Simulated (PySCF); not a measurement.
## Run report: GeH$_{5}$ (charge −1), property calculation

- system: GeH$_{5}$, charge −1, SMILES [H][Ge-]([H])([H])([H])[H]
- method: CASSCF/def2-mTZVPP, RHF (PySCF 2.14.0)

The geometry comes from this level: GFN2-xTB.

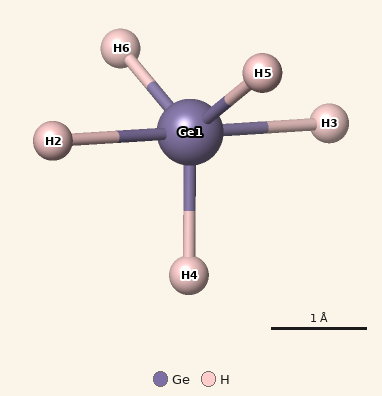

Figure 1. The structure as given in the input (ball-and-stick view, seen at a tilt; atoms are numbered from 1 in the order of the input). Sticks mark near contacts.

### Input (run.py)
```python
import numpy
from pyscf import gto, scf, mcscf, lo

mol = gto.Mole()
mol.atom = [
    ('Ge', (0.000170, -0.001050, 0.006590)),
    ('H', (-0.023480, -0.005740, 1.768690)),
    ('H', (0.022000, 0.009450, -1.774870)),
    ('H', (1.514900, 0.010990, 0.015670)),
    ('H', (-0.767040, 1.304120, 0.000050)),
    ('H', (-0.746540, -1.317780, -0.016130)),
]
mol.spin = 0
mol.charge = -1
mol.basis = 'def2-mtzvpp'
mol.max_memory = 1860
mol.verbose = 3
mol.build()

mf = mol.RHF()
mf.kernel()

cas = mcscf.CASSCF(mf, 8, 6)
cas.fix_spin_(ss=0.0)
cas.kernel()
etot = cas.e_tot
print('E(%s) = %.9f' % ('CASSCF', etot))
dip = mf.dip_moment()
pop, q = mf.mulliken_pop()
quad = mf.quad_moment()
occ = mf.mo_coeff[:, mf.mo_occ > 0]
iaos = lo.vec_lowdin(lo.iao.iao(mol, occ), mf.get_ovlp())
c = iaos.T @ mf.get_ovlp() @ occ
pop_iao, q_iao = scf.hf.mulliken_pop(lo.iao.reference_mol(mol), (c * mf.mo_occ[mf.mo_occ > 0]) @ c.T, numpy.eye(c.shape[0]), verbose=0)
print('IAO charges', numpy.round(q_iao, 4))
dm_corr = cas.make_rdm1()
dip_corr = scf.hf.dip_moment(mol, dm_corr)
cas.analyze()
```

Machine: 1 thread of Intel Xeon (Granite Rapids), 64 GiB of memory available, shared host.

Launched with:
```bash
OMP_NUM_THREADS=1 python run.py
```

### The program's output
```
converged SCF energy = -2078.15301672636
CASSCF energy = -2078.20414384216
CASCI E = -2078.20414384216  E(CI) = -5.70312067112991  S^2 = 0.0000000
E(CASSCF) = -2078.204143842

WARN: System has nonzero charge -1; the dipole moment is origin-dependent.
Location of origin: [0. 0. 0.]

Dipole moment(X, Y, Z, Debye):  0.00007, -0.00901,  0.10857
 ** Mulliken pop  **
pop of  0 Ge 1s           1.99967
pop of  0 Ge 2s           2.00156
pop of  0 Ge 3s           1.15531
pop of  0 Ge 4s           0.80986
pop of  0 Ge 5s           0.69810
pop of  0 Ge 6s           0.47901
pop of  0 Ge 2px          1.99356
pop of  0 Ge 2py          1.99356
pop of  0 Ge 2pz          1.99350
pop of  0 Ge 3px          1.47805
pop of  0 Ge 3py          1.47807
pop of  0 Ge 3pz          1.47367
pop of  0 Ge 4px          0.52483
pop of  0 Ge 4py          0.52482
pop of  0 Ge 4pz          0.52643
pop of  0 Ge 5px          0.43964
pop of  0 Ge 5py          0.43987
pop of  0 Ge 5pz          0.37409
pop of  0 Ge 6px          0.26890
pop of  0 Ge 6py          0.26885
pop of  0 Ge 6pz          0.45818
pop of  0 Ge 3dxy         1.78267
pop of  0 Ge 3dyz         1.78395
pop of  0 Ge 3dz^2        1.80107
pop of  0 Ge 3dxz         1.78396
pop of  0 Ge 3dx2-y2      1.78267
pop of  0 Ge 4dxy         0.21713
pop of  0 Ge 4dyz         0.20986
pop of  0 Ge 4dz^2        0.21856
pop of  0 Ge 4dxz         0.20985
pop of  0 Ge 4dx2-y2      0.21712
pop of  0 Ge 5dxy         0.02827
pop of  0 Ge 5dyz         0.00597
pop of  0 Ge 5dz^2        0.09009
pop of  0 Ge 5dxz         0.00600
pop of  0 Ge 5dx2-y2      0.02829
pop of  1 H 1s            0.45563
pop of  1 H 2s            0.94176
pop of  1 H 2px           0.00019
pop of  1 H 2py           0.00019
pop of  1 H 2pz           0.00296
pop of  2 H 1s            0.45220
pop of  2 H 2s            0.95156
pop of  2 H 2px           0.00018
pop of  2 H 2py           0.00018
pop of  2 H 2pz           0.00283
pop of  3 H 1s            0.49686
pop of  3 H 2s            0.71227
pop of  3 H 2px           0.00562
pop of  3 H 2py           0.00048
pop of  3 H 2pz           0.00058
pop of  4 H 1s            0.49719
pop of  4 H 2s            0.71191
pop of  4 H 2px           0.00180
pop of  4 H 2py           0.00430
pop of  4 H 2pz           0.00058
pop of  5 H 1s            0.49712
pop of  5 H 2s            0.71192
pop of  5 H 2px           0.00173
pop of  5 H 2py           0.00437
pop of  5 H 2pz           0.00058
 ** Mulliken atomic charges  **
charge of    0Ge =      0.45499
charge of    1H =     -0.40073
charge of    2H =     -0.40695
charge of    3H =     -0.21580
charge of    4H =     -0.21579
charge of    5H =     -0.21572
Traceless quadrupole moment (Debye*A):

IAO charges [ 0.499  -0.4217 -0.4304 -0.2156 -0.2158 -0.2155]

WARN: System has nonzero charge -1; the dipole moment is origin-dependent.
Location of origin: [0. 0. 0.]

Dipole moment(X, Y, Z, Debye): -0.02347,  0.03139,  0.09863
```

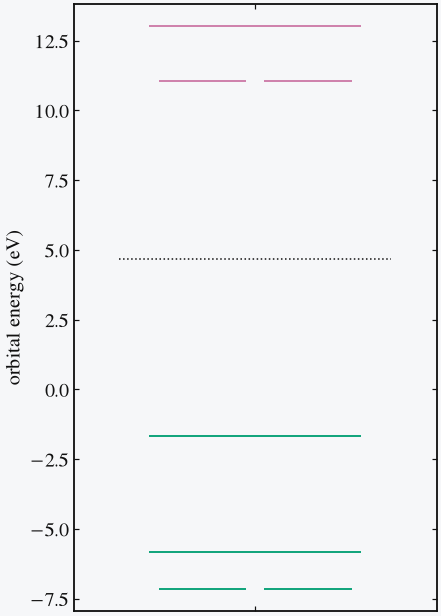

Figure 2. Orbital energies near the frontier (SCF reference); the dotted line parts filled from empty levels, and levels within 0.02 eV of each other stand side by side. Highest filled −1.68 eV, lowest empty 11.05 eV, 12.73 eV apart.

### Summary

| quantity | value |
| --- | --- |
| outcome | converged |
| total energy | −2078.204144 hartree |
| SCF energy | −2078.153017 hartree |
| CASSCF energy | −2078.204144 hartree |
| correlation energy | −0.051127 hartree |
| basis functions | 61 |
| HOMO of the SCF reference | −1.68 eV |
| LUMO of the SCF reference | 11.05 eV |
| wall time | 5.1 s |
| peak memory | 0.18 GiB |

### Remarks

The record of the run, not the program, notes: active space splits degenerate orbitals.
